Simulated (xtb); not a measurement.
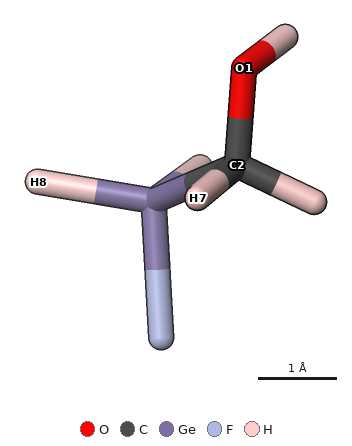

Fig. 1: The input geometry (stick view, seen at a tilt; atoms are numbered from 1 in the order of the input). Sticks mark near contacts. Bond lengths as drawn: C–Ge 2.00 Å, C–H 1.09 to 1.10 Å, C–O 1.27 Å, F–Ge 1.75 Å, Ge–H 1.51 Å and H–O 0.96 Å.

**CH₅FGeO: property calculation**

The run: property calculation of CH₅FGeO, SMILES O[CH2][GeH2][F]. Method and program: GFN2-xTB, GBSA solvent h2o (xtb 6.7.1).

**Input (struc.sdf)**
```

     RDKit          3D

  9  8  0  0  0  0  0  0  0  0999 V2000
    0.0312    1.6776    0.4735 O   0  0  0  0  0  0  0  0  0  0  0  0
    0.6657    0.6214    0.1780 C   0  0  0  0  0  0  0  0  0  0  0  0
   -0.5150   -0.9772   -0.0774 Ge  0  0  0  0  0  4  0  0  0  0  0  0
    0.5868   -2.2583   -0.5508 F   0  0  0  0  0  0  0  0  0  0  0  0
   -0.5029    1.9473   -0.2811 H   0  0  0  0  0  0  0  0  0  0  0  0
    1.2915    0.7636   -0.7137 H   0  0  0  0  0  0  0  0  0  0  0  0
    1.3357    0.4217    1.0177 H   0  0  0  0  0  0  0  0  0  0  0  0
   -1.2022   -1.5597    1.1289 H   0  0  0  0  0  0  0  0  0  0  0  0
   -1.4612   -0.9175   -1.2579 H   0  0  0  0  0  0  0  0  0  0  0  0
  2  1  1  0
  3  2  1  0
  4  3  1  0
  5  1  1  0
  6  2  1  0
  7  2  1  0
  8  3  1  0
  9  3  1  0
M  END
$$$$
```

Run on 1 thread of Intel Xeon @ 2.50GHz (Skylake/Cascade Lake), 128 GiB of memory available, shared host.

Run as:
```bash
xtb struc.sdf -c 0 --gfn 2 --ceh --gbsa h2o -P 1 > struc.out 2> xtb.err
```

**What the program printed**
```
* xtb version 6.7.1
   ID    Z sym.   atoms
    1    8 O      1
    2    6 C      2
    3   32 Ge     3
    4    9 F      4
    5    1 H      5-9

           -------------------------------------------------
          |                Calculation Setup                |
           -------------------------------------------------

          program call               : xtb struc.sdf -c 0 --gfn 2 --ceh --gbsa h2o -P 1
          coordinate file            : struc.sdf
          omp threads                :                     1

------------------------------------
 Calculation of CEH charges
 CEH charges written to ceh.charges
------------------------------------

           -------------------------------------------------
          |                 G F N 2 - x T B                 |
           -------------------------------------------------

      * Hamiltonian:
        H0-scaling (s, p, d)           1.850000    2.230000    2.230000
        zeta-weighting                 0.500000
      * Dispersion:
        s8                             2.700000
        a1                             0.520000
        a2                             5.000000
        s9                             5.000000
      * Repulsion:
        kExp                           1.500000    1.000000
        rExp                           1.000000
      * Coulomb:
        alpha                          2.000000
        third order                    shell-resolved
        anisotropic                    true
        a3                             3.000000
        a5                             4.000000
        cn-shift                       1.200000
        cn-exp                         4.000000
        max-rad                        5.000000

      * Solvation model:               GBSA
        Solvent                        h2o
        Parameter file                 internal GFN2-xTB/GBSA
        Dielectric constant                8.0200E+01
        Reference state                gsolv [1 M gas/solution]
        Free energy shift                  1.8574E-03 Eh       1.1656E+00 kcal/mol
        Temperature                        2.9815E+02 K
        Density                            1.0000E+00 kg/L
        Solvent mass                       1.8000E+01 g/mol
        Interaction kernel             Still
        Born radius scaling (c1)           1.5524E+00
        Born radii integrator          GBOBC
        Born offset                        2.4628E-02 a0       4.6540E-02 AA
        H-bond correction              true
        Ion screening                  false
        Surface tension                    1.0000E-05 Eh       1.5569E+01 dyn/cm
        Grid points                               230 per atom

          ...................................................
          :                      SETUP                      :
          :.................................................:
          :  # basis functions                  27          :
          :  # atomic orbitals                  26          :
          :  # shells                           14          :
          :  # electrons                        26          :
          :  max. iterations                   250          :
          :  Hamiltonian                  GFN2-xTB          :
          :  restarted?                      false          :
          :  GBSA solvation                   true          :
          :  PC potential                    false          :
          :  electronic temp.          300.0000000     K    :
          :  accuracy                    1.0000000          :
          :  -> integral cutoff          0.2500000E+02      :
          :  -> integral neglect         0.1000000E-07      :
          :  -> SCF convergence          0.1000000E-05 Eh   :
          :  -> wf. convergence          0.1000000E-03 e    :
          :  Broyden damping             0.4000000          :
          :  net charge                          0          :
          :  unpaired electrons                  0          :
          ...................................................

 iter      E             dE          RMSdq      gap      omega  full diag
   1    -15.3641423 -0.153641E+02  0.568E+00    4.96       0.0  T
   2    -15.3759758 -0.118336E-01  0.800E+00    7.23       1.0  T
   3    -15.4965023 -0.120526E+00  0.483E+00    6.53       1.0  T
   4    -15.5108878 -0.143855E-01  0.122E+00    6.40       1.0  T
   5    -15.5164982 -0.561042E-02  0.261E-01    6.17       1.0  T
   6    -15.5165465 -0.482580E-04  0.865E-02    6.19       1.0  T
   7    -15.5165514 -0.495780E-05  0.499E-02    6.19       1.0  T
   8    -15.5165541 -0.269705E-05  0.487E-03    6.20       6.8  T
   9    -15.5165542 -0.489171E-07  0.272E-03    6.20      12.2  T
  10    -15.5165542 -0.119918E-08  0.509E-04    6.20      65.5  T
  11    -15.5165542 -0.859011E-09  0.185E-04    6.20     179.9  T

   *** convergence criteria satisfied after 11 iterations ***

         #    Occupation            Energy/Eh            Energy/eV
      -------------------------------------------------------------
         1        2.0000           -0.7948194             -21.6281
       ...           ...                  ...                  ...
         7        2.0000           -0.5283275             -14.3765
         8        2.0000           -0.4993033             -13.5867
         9        2.0000           -0.4983761             -13.5615
        10        2.0000           -0.4912220             -13.3668
        11        2.0000           -0.4566847             -12.4270
        12        2.0000           -0.4462541             -12.1432
        13        2.0000           -0.3964658             -10.7884 (HOMO)
        14                         -0.1687258              -4.5913 (LUMO)
        15                         -0.1205881              -3.2814
        16                         -0.0904990              -2.4626
        17                         -0.0429132              -1.1677
        18                          0.0061354               0.1670
       ...                                ...                  ...
        26                          1.0936299              29.7592
      -------------------------------------------------------------
                  HL-Gap            0.2277399 Eh            6.1971 eV
             Fermi-level           -0.2825958 Eh           -7.6898 eV

 SCC (total)                   0 d,  0 h,  0 min,  0.006 sec
 SCC setup                      ...        0 min,  0.000 sec (  3.926%)
 Dispersion                     ...        0 min,  0.000 sec (  0.669%)
 classical contributions        ...        0 min,  0.000 sec (  0.207%)
 integral evaluation            ...        0 min,  0.001 sec ( 13.510%)
 iterations                     ...        0 min,  0.003 sec ( 51.377%)
 molecular gradient             ...        0 min,  0.002 sec ( 28.636%)
 printout                       ...        0 min,  0.000 sec (  1.455%)

         :::::::::::::::::::::::::::::::::::::::::::::::::::::
         ::                     SUMMARY                     ::
         :::::::::::::::::::::::::::::::::::::::::::::::::::::
         :: total energy             -15.425093262545 Eh    ::
         :: total w/o Gsasa/hb       -15.423636519109 Eh    ::
         :: gradient norm              0.164610737584 Eh/a0 ::
         :: HOMO-LUMO gap              6.197119354110 eV    ::
         ::.................................................::
         :: SCC energy               -15.516552008059 Eh    ::
         :: -> isotropic ES            0.039743517230 Eh    ::
         :: -> anisotropic ES          0.000283696895 Eh    ::
         :: -> anisotropic XC         -0.002938360835 Eh    ::
         :: -> dispersion             -0.003788374895 Eh    ::
         :: -> Gsolv                  -0.008382513558 Eh    ::
         ::    -> Gelec               -0.006925770123 Eh    ::
         ::    -> Gsasa                0.001005508189 Eh    ::
         ::    -> Ghb                 -0.004319694751 Eh    ::
         ::    -> Gshift               0.001857443127 Eh    ::
         :: repulsion energy           0.091458745514 Eh    ::
         :: add. restraining           0.000000000000 Eh    ::
         :: total charge              -0.000000000000 e     ::
         :::::::::::::::::::::::::::::::::::::::::::::::::::::

           -------------------------------------------------
          |                Property Printout                |
           -------------------------------------------------

    * Orbital Energies and Occupations

         #    Occupation            Energy/Eh            Energy/eV
      -------------------------------------------------------------
         1        2.0000           -0.7948194             -21.6281
         2        2.0000           -0.7296077             -19.8536
         3        2.0000           -0.6547087             -17.8155
         4        2.0000           -0.6337125             -17.2442
         5        2.0000           -0.5888925             -16.0246
         6        2.0000           -0.5503587             -14.9760
         7        2.0000           -0.5283275             -14.3765
         8        2.0000           -0.4993033             -13.5867
         9        2.0000           -0.4983761             -13.5615
        10        2.0000           -0.4912220             -13.3668
        11        2.0000           -0.4566847             -12.4270
        12        2.0000           -0.4462541             -12.1432
        13        2.0000           -0.3964658             -10.7884 (HOMO)
        14                         -0.1687258              -4.5913 (LUMO)
        15                         -0.1205881              -3.2814
        16                         -0.0904990              -2.4626
        17                         -0.0429132              -1.1677
        18                          0.0061354               0.1670
        19                          0.0526376               1.4323
        20                          0.1400718               3.8115
        21                          0.1559320               4.2431
        22                          0.2685937               7.3088
        23                          0.4062741              11.0553
        24                          0.7009927              19.0750
       ...                                ...                  ...
        26                          1.0936299              29.7592
      -------------------------------------------------------------
                  HL-Gap            0.2277399 Eh            6.1971 eV
             Fermi-level           -0.2825958 Eh           -7.6898 eV

     #   Z          covCN         q      C6AA      α(0)
     1   8 O        1.672    -0.431    21.460     6.254
     2   6 C        3.584     0.064    20.160     6.514
     3  32 Ge       3.478     0.228   170.171    23.577
     4   9 F        0.715    -0.334    12.729     4.213
     5   1 H        0.806     0.360     0.565     1.181
     6   1 H        0.923     0.027     2.630     2.536
     7   1 H        0.924     0.053     2.283     2.363
     8   1 H        0.937     0.021     2.721     2.579
     9   1 H        0.935     0.013     2.844     2.637

 Mol. C6AA /au·bohr⁶  :       1063.729406
 Mol. C8AA /au·bohr⁸  :      43286.124227
 Mol. α(0) /au        :         51.853185

Wiberg/Mayer (AO) data.
largest (>0.10) Wiberg bond orders for each atom

 ---------------------------------------------------------------------------
     #   Z sym  total        # sym  WBO       # sym  WBO       # sym  WBO
 ---------------------------------------------------------------------------
     1   8 O    2.043 --     2 C    1.078     5 H    0.849
     2   6 C    3.961 --     1 O    1.078     7 H    0.949     6 H    0.939
                             3 Ge   0.814
     3  32 Ge   3.606 --     4 F    1.036     9 H    0.820     8 H    0.819
                             2 C    0.814
     4   9 F    1.133 --     3 Ge   1.036
     5   1 H    0.870 --     1 O    0.849
     6   1 H    0.999 --     2 C    0.939
     7   1 H    0.997 --     2 C    0.949
     8   1 H    1.000 --     3 Ge   0.819
     9   1 H    1.000 --     3 Ge   0.820
 ---------------------------------------------------------------------------

molecular dipole:
                 x           y           z       tot (Debye)
 q only:       -0.761       1.037      -0.162
   full:       -0.679       1.131      -0.259       3.416
molecular quadrupole (traceless):
                xx          xy          yy          xz          yz          zz
 q only:        3.212       1.722      -4.750       1.135      -5.061       1.539
  q+dip:        3.726       2.570      -7.191       1.621      -7.091       3.465
   full:        3.495       2.067      -6.078       1.566      -6.632       2.583

           -------------------------------------------------
          | TOTAL ENERGY              -15.425093262545 Eh   |
          | GRADIENT NORM               0.164610737584 Eh/α |
          | HOMO-LUMO GAP               6.197119354110 eV   |
           -------------------------------------------------

------------------------------------------------------------------------
------------------------------------------------------------------------
 total:
 *  cpu-time:     0 d,  0 h,  0 min,  0.018 sec
 * ratio c/w:     1.000 speedup
 SCF:
 *  cpu-time:     0 d,  0 h,  0 min,  0.006 sec
 * ratio c/w:     1.000 speedup
```

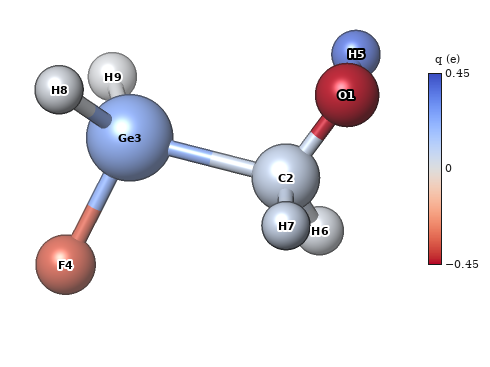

Fig. 2: Mulliken charges, as the colour of each atom (ball-and-stick view, seen at a tilt; atoms are numbered from 1 in the order of the input). By element: O −0.43, C +0.06, Ge +0.23, F −0.33 and H +0.01 to +0.36 e.

**Key numbers**

| quantity | value |
| --- | --- |
| outcome | converged |
| electrons treated | 26 |
| total energy | −15.425093 hartree |
| dispersion energy | −0.003788 hartree |
| solvation energy | −0.008383 hartree |
| basis functions | 27 |
| HOMO | −10.79 eV |
| LUMO | −4.59 eV |
| dipole moment | 3.42 D |
| peak memory | 0.07 GiB |
